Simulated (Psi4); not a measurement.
**SiF3 (trifluorosilyl) at ULRC-wPBE/3-21G (density fitting)**

What is the adiabatic electron affinity of SiF3 (trifluorosilyl) at ULRC-wPBE/3-21G (density fitting)? 

Program for the calculation: Psi4 1.11.

2 further runs of the same task are left out: 1 that didn't finish, 1 set aside as unsound or not needed.

### 1 The system as given

The species is SiF3 (4 atoms), meant as a doublet with charge 0. SMILES: `F[Si](F)F`. The shape is that of a GFN2-xTB optimisation. The run starts from this shape.

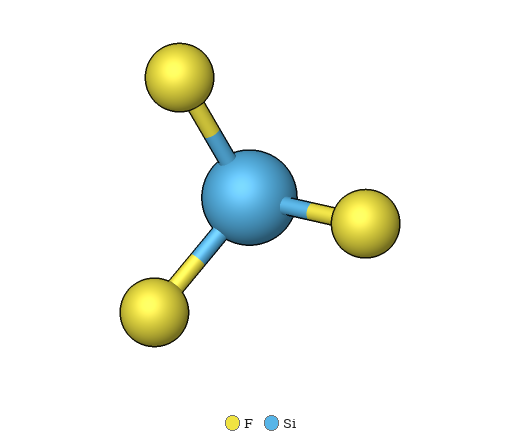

Viewed from a chosen angle; fluorine yellow, silicon blue.

### 2 A geometry optimisation at ULRC-wPBE/3-21G (density fitting)

Contents of f3si.xyz:

```xyz
4
F3Si
F      0.787890    -0.508980     1.119030
Si    -0.325240     0.244050     0.268860
F     -0.962750    -0.889100    -0.646850
F      0.500100     1.154030    -0.741040
```

Contents of f3si.py:

```python
import psi4

psi4.set_memory(1600000000)
psi4.set_num_threads(1)
psi4.core.set_output_file('f3si.out', False)

with open('f3si.xyz') as f:
    atoms = ''.join(f.readlines()[2:])
m = psi4.geometry('0 2\n' + atoms + 'symmetry c1')

psi4.set_options(dict(basis='3-21G', reference='uks', scf_type='disk_df', geom_maxiter=40))

e_tot = psi4.optimize('lrc-wpbe')
print(f'total energy {e_tot:.8f} hartree = {e_tot * 27.211386:.5f} eV')
print(m.to_string(dtype='xyz', units='Angstrom'))
```

Started as:

```bash
python f3si.py
```

f3si.out:

```text
[...]
  Running in c1 symmetry.
[...]
  Nuclear repulsion =  176.933542927181890
[...]
  Multiplicity = 2
[...]
  Nalpha       = 21
  Nbeta        = 20
[...]
    Number of basis functions: 40
[...]
   @DF-UKS iter   1:  -585.46431319225951   -6.07891e-01   1.38226e-02 DIIS/ADIIS
[...]
   @DF-UKS iter   7:  -585.57376609341372   -3.86535e-12   6.66542e-09 DIIS
[...]
   @S^2 Observed:                7.516365260E-01
[...]
    Orbital Energies [Eh]
    ---------------------
    Alpha Occupied:
       1A    -65.258674     2A    -24.306057     3A    -24.305266
       4A    -24.305245     5A     -5.325102     6A     -3.733061
       7A     -3.733060     8A     -3.732680     9A     -1.274144
      10A     -1.243225    11A     -1.243193    12A     -0.662858
      13A     -0.571647    14A     -0.571620    15A     -0.551965
      16A     -0.501467    17A     -0.501453    18A     -0.486491
      19A     -0.486470    20A     -0.473239    21A     -0.359285
    Alpha Virtual:
      22A      0.135014    23A      0.135134    24A      0.167963
      25A      0.344645    26A      0.432038    27A      0.454012
[...]
  @DF-UKS Final Energy:  -585.57376609341372
   => Energetics <=
    Nuclear Repulsion Energy =            171.1887172596760820
    One-Electron Energy =               -1156.3830910477022371
    Two-Electron Energy =                 444.9177417444324192
    DFT Exchange-Correlation Energy =     -45.2971340498199808
    Empirical Dispersion Energy =           0.0000000000000000
    VV10 Nonlocal Energy =                  0.0000000000000000
    Total Energy =                       -585.5737660934137239
[...]
 Multipole Moments:
 ------------------------------------------------------------------------------------
     Multipole            Electronic (a.u.)      Nuclear  (a.u.)        Total (a.u.)
 ------------------------------------------------------------------------------------
 L = 1.  Multiply by 2.5417464519 to convert [e a0] to [Debye]
 Dipole X            :         -0.0629728           -0.3933023           -0.4562751
 Dipole Y            :          0.0474543            0.2965010            0.3439553
 Dipole Z            :          0.0525158            0.3262449            0.3787607
 Magnitude           :                                                    0.6855304
[...]
  -Total Gradient:
     Atom            X                  Y                   Z
    ------   -----------------  -----------------  -----------------
       1       -0.000090506510    -0.000047615689     0.000025462535
       2        0.000058615699    -0.000092521271    -0.000055675148
       3       -0.000007772993     0.000145535344     0.000007363289
       4       -0.000169085172    -0.000033543949     0.000089160651
[...]
    Final optimized geometry and variables:
    Molecular point group: c1
    Full point group: C1
    Geometry (in Angstrom), charge = 0, multiplicity = 2:
    F            0.845029856465    -0.550470443652     1.147933194023
    SI          -0.278744344428     0.210138516266     0.231218862417
    F           -0.979146997625    -0.945026052081    -0.694243936788
    F            0.544594273327     1.186047865691    -0.794180669690
[...]
```

On the terminal:

```text
Some dependencies such as QCElemental have not yet finished migration to pydantic v2. If issues are encountered please downgrade pydantic or upgrade QCElemental as appropriate
	Previous geometry is closer to target in internal coordinates, so using that one.

	Best geometry has RMS(Delta(q)) = 2.77e-04

	Energy has increased in a minimization.
	Energy ratio indicates iffy step.
	Intrafrag trust radius decreased to   0.25.
	Previous geometry is closer to target in internal coordinates, so using that one.

	Best geometry has RMS(Delta(q)) = 5.58e-07

Optimizer: Optimization complete!
total energy -585.57376609 hartree = -15934.27378 eV
4
0 2 F3Si
F                     0.845029856465    -0.550470443652     1.147933194023
Si                   -0.278744344428     0.210138516266     0.231218862417
F                    -0.979146997625    -0.945026052081    -0.694243936788
F                     0.544594273327     1.186047865691    -0.794180669690
```

Wall time 22 s (1 thread of AMD EPYC 7B13 (Zen 3), shared host); peak memory 0.32 GiB.

The path in brief:

| step | energy from the first frame kept (eV) | largest force (eV/Å) |
| --- | --- | --- |
| 0 | 0.0000 | 2.0609 |
| 1 | -0.1516 | 0.3608 |
| 2 | -0.1589 | 0.0429 |
| 3 | -0.1573 | 0.0270 |
| 4 | -0.1574 | 0.0164 |
| 5 | -0.1582 | 0.0100 |

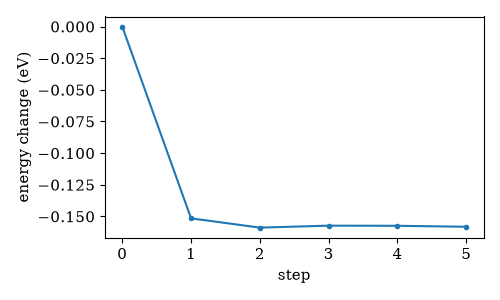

Energy along the run.

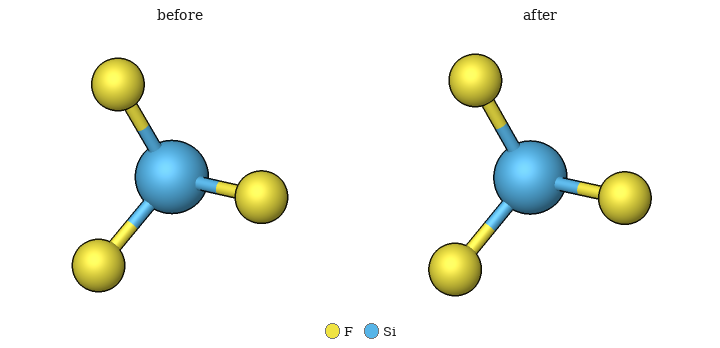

Before and after, at one scale.

After the run. Bond lengths: F1–Si2 1.638 Å, Si2–F3 1.638 Å, Si2–F4 1.638 Å. Angles: F1–Si2–F3 106.4°, F1–Si2–F4 106.4°, F3–Si2–F4 106.4°.

### 3 The singlet anion, same level

Contents of f3si.py:

```python
import psi4

psi4.set_memory(1600000000)
psi4.set_num_threads(1)
psi4.set_output_file('psi4.out', False)

geom = psi4.geometry("""
-1 1
F
Si 1 1.590252
F 2 1.590274 1 104.5386
F 2 1.590329 1 104.31056 3 -109.43929
units angstrom
symmetry c1
""")

options = {'reference': 'uks', 'scf_type': 'disk_df', 'geom_maxiter': 40}
psi4.set_options(options)

result, w = psi4.optimize("lrc-wpbe/3-21G", molecule=geom, return_wfn=True)
print(f'total energy {result:.8f} hartree = {result * 27.211386:.5f} eV')
print(geom.to_string(dtype='xyz', units='Angstrom'))
```

Started as:

```bash
python f3si.py
```

psi4.out:

```text
[...]
  Running in c1 symmetry.
[...]
  Nuclear repulsion =  176.933576801875972
[...]
  Multiplicity = 1
[...]
  Nalpha       = 21
  Nbeta        = 21
[...]
    Number of basis functions: 40
[...]
   @DF-UKS iter   1:  -585.50621586230022   -6.49794e-01   1.53158e-02 DIIS/ADIIS
[...]
   @DF-UKS iter   7:  -585.64873129559408   -3.41061e-13   3.78501e-09 DIIS
[...]
   @S^2 Observed:               -3.552713679E-15
[...]
    Orbital Energies [Eh]
    ---------------------
    Alpha Occupied:
       1A    -64.924324     2A    -23.998845     3A    -23.997562
       4A    -23.997534     5A     -4.989280     6A     -3.398511
       7A     -3.398510     8A     -3.392316     9A     -0.969732
      10A     -0.934475    11A     -0.934433    12A     -0.368909
      13A     -0.273320    14A     -0.273288    15A     -0.249573
      16A     -0.211044    17A     -0.211014    18A     -0.191276
      19A     -0.191223    20A     -0.180433    21A     -0.071646
    Alpha Virtual:
      22A      0.365424    23A      0.365509    24A      0.472752
      25A      0.626741    26A      0.709427    27A      0.709489
[...]
  @DF-UKS Final Energy:  -585.64873129559408
   => Energetics <=
    Nuclear Repulsion Energy =            169.3178380827447427
    One-Electron Energy =               -1165.1138520081767638
    Two-Electron Energy =                 455.6539669827267858
    DFT Exchange-Correlation Energy =     -45.5066843528888185
    Empirical Dispersion Energy =           0.0000000000000000
    VV10 Nonlocal Energy =                  0.0000000000000000
    Total Energy =                       -585.6487312955940752
[...]
 Multipole Moments:
 ------------------------------------------------------------------------------------
     Multipole            Electronic (a.u.)      Nuclear  (a.u.)        Total (a.u.)
 ------------------------------------------------------------------------------------
 L = 1.  Multiply by 2.5417464519 to convert [e a0] to [Debye]
 Dipole X            :         -0.6957609            0.5292891           -0.1664718
 Dipole Y            :         -0.6259688            0.4764901           -0.1494786
 Dipole Z            :         -0.5697504            0.4335483           -0.1362021
 Magnitude           :                                                    0.2619308
[...]
  -Total Gradient:
     Atom            X                  Y                   Z
    ------   -----------------  -----------------  -----------------
       1        0.000012375251     0.000081285007     0.000189552373
       2       -0.000115555635    -0.000062281382    -0.000095457717
       3       -0.000012740956    -0.000109073744    -0.000139604291
       4        0.000034180287     0.000008793137     0.000239253845
[...]
    Final optimized geometry and variables:
    Molecular point group: c1
    Full point group: C1
    Geometry (in Angstrom), charge = -1, multiplicity = 1:
    F
    SI            1    1.694600
    F             2    1.694692      1   95.403581
    F             2    1.694692      1   95.442151      3  -96.014101
[...]
```

Standard output:

```text
Optimizer: Optimization complete!
total energy -585.64873130 hartree = -15936.31369 eV
4
-1 1 F3Si
F                     0.375121974831     0.337701850957    -1.387332115388
Si                    0.375121974831     0.337701850957     0.307267818556
F                     0.375121974831    -1.349459303322     0.466857886141
F                    -1.302646161651     0.514459874569     0.467993612189
```

Run time: 21 s. Hardware: 1 thread of AMD EPYC 7B13 (Zen 3), shared host; peak memory 0.33 GiB.

The path in brief:

| step | energy from the first frame kept (eV) | largest force (eV/Å) |
| --- | --- | --- |
| 0 | 0.0000 | 7.8396 |
| 1 | -0.7498 | 2.9502 |
| 2 | -0.8829 | 0.4933 |
| 3 | -0.8866 | 0.0896 |
| 4 | -0.8869 | 0.0312 |
| 5 | -0.8868 | 0.0124 |

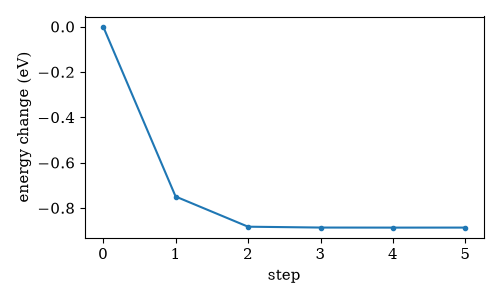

Energy along the run.

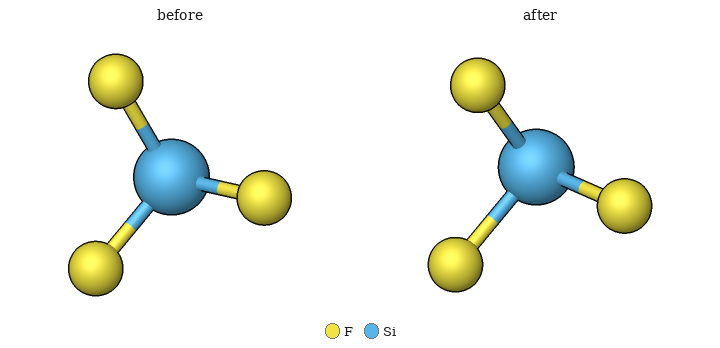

Before and after, at one scale.

After the run. Bond lengths: F1–Si2 1.695 Å, Si2–F3 1.695 Å, Si2–F4 1.695 Å. Angles: F1–Si2–F3 95.4°, F1–Si2–F4 95.4°, F3–Si2–F4 95.4°.

### 4 Summary of results

At ULRC-wPBE/3-21G (density fitting):

| quantity | value |
| --- | --- |
| doublet SiF3: total energy at the end | -585.57377 Eh |
| doublet SiF3: dipole moment | 1.74 D |
| doublet SiF3: HOMO energy (highest over α and β) | -9.78 eV |
| doublet SiF3: LUMO energy (lowest over α and β) | -1.86 eV |
| doublet SiF3: ⟨S²⟩ | 0.752 |
| singlet anion: total energy at the end | -585.64873 Eh |
| singlet anion: HOMO energy | -1.95 eV |
| singlet anion: LUMO energy | 9.94 eV |
| singlet anion: HOMO–LUMO gap (to an unbound level, set by the basis) | 11.89 eV |
| adiabatic electron affinity (to the singlet anion, no zero-point term) | 2.040 eV |

In words: The adiabatic electron affinity (to the singlet anion, no zero-point term) is 2.04 eV (197 kJ/mol). The optimisation (doublet SiF3) took 6 steps and changed the energy by -0.158 eV. The optimisation (singlet anion) took 6 steps and changed the energy by -0.887 eV.
